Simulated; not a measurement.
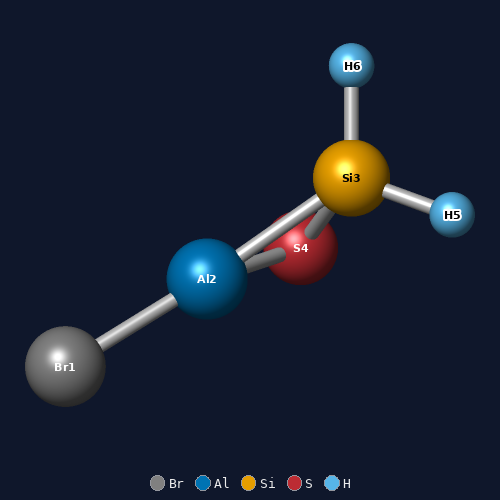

The system is AlBrH₂SSi (SMILES [Br][Al]1[SiH2][S]1) with the probe Cl-; the picture shows it without the atoms that are moved over the map. 
- The probe is moved over a plane parallel to the molecule's main plane, 4.31 Å above it.
- The first coordinate is: x of the probe's Cl atom; the second: y of the probe's Cl atom.
- Nothing is relaxed (molecule and probe rigid).
- The grid has 11 × 9 points.
- Points are written as (first, second).
- Energies: eV, counted from molecule and probe far apart, each relaxed in its own basis (no counterpoise correction).
- Theory: RHF/def2-SVPD.

Range: x of the probe's Cl atom from −3.60 to 3.60 Å; y of the probe's Cl atom from −2.88 to 2.88 Å.

Q: What landscape does the calculation give?

A: The lowest grid point is at (−0.72 Å, −0.72 Å), −0.398 eV from molecule and probe far apart, each relaxed in its own basis (no counterpoise correction). No other kind of well shows on this grid. The highest grid point, (3.60 Å, 2.88 Å), lies 0.439 eV above the lowest. Fitted over the points near the minimum, the curvatures are about 0.086 and 0.11 eV/Å² along the soft and the stiff direction.

```tsv
y of the probe's Cl atom ↓, x of the probe's Cl atom →	−3.60	−2.88	−2.16	−1.44	−0.72	0.00	0.72	1.44	2.16	2.88	3.60
2.88	−0.047	−0.058	−0.069	−0.072	−0.063	−0.041	−0.012	0.014	0.031	0.039	0.041
2.16	−0.074	−0.095	−0.117	−0.132	−0.128	−0.101	−0.062	−0.025	0.000	0.012	0.017
1.44	−0.101	−0.133	−0.172	−0.204	−0.212	−0.184	−0.133	−0.083	−0.048	−0.029	−0.017
0.72	−0.125	−0.168	−0.224	−0.277	−0.302	−0.279	−0.221	−0.158	−0.110	−0.080	−0.060
0.00	−0.144	−0.194	−0.262	−0.332	−0.372	−0.358	−0.300	−0.230	−0.171	−0.131	−0.103
−0.72	−0.153	−0.207	−0.278	−0.352	−0.398	−0.393	−0.343	−0.275	−0.214	−0.171	−0.140
−1.44	−0.154	−0.205	−0.270	−0.336	−0.378	−0.379	−0.343	−0.287	−0.235	−0.196	−0.164
−2.16	−0.146	−0.191	−0.244	−0.295	−0.329	−0.334	−0.313	−0.276	−0.237	−0.204	−0.173
−2.88	−0.133	−0.168	−0.209	−0.246	−0.272	−0.280	−0.271	−0.250	−0.224	−0.197	−0.168
```

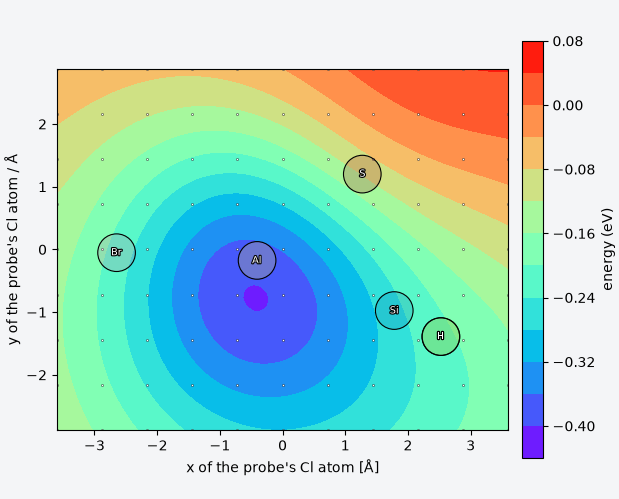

Drawn: filled contours, dots at the grid points, labelled circles for the molecule's atoms, projected on the plane. Between grid points the surface is interpolated.

Each point was launched as `dft run input.yaml --threads 1 --pin off --max-ram 2560MiB --backend cpu --events-out ev --progress --plain --runs-dir out`. Time for the 99 points that were run: 14 min on 1 thread of Arm Neoverse V1, with other jobs on the host.
